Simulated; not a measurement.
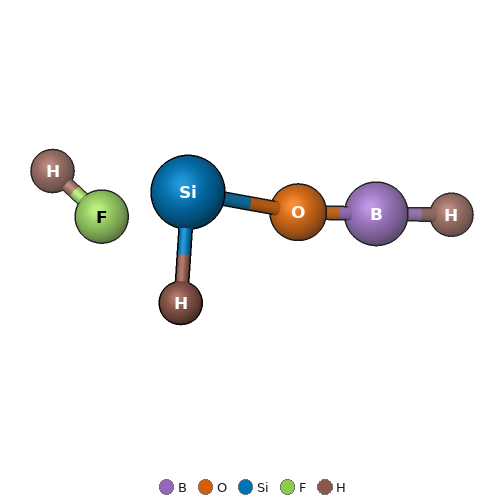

Charge +1, singlet. The geometry was computed by an optimisation with PBE0-D4/def2-TZVP. No frequency run is at hand to confirm it as a minimum. Properties computed with RKS PBE0-D4/def2-TZVPP.

Computed properties:

The species is BFH₃OSi⁺.
- HOMO energy (Kohn–Sham orbital): −11.88 eV
- LUMO energy (Kohn–Sham orbital): −6.79 eV
- HOMO–LUMO gap: 5.09 eV
- dispersion correction: −8.4 kJ/mol

The PBE0-D4/def2-TZVPP run behind this (7 atoms in its input) needed 1.8 s of wall time on 2 threads of Arm Neoverse V2. The host was shared, so the time is rough. The program was a development build.
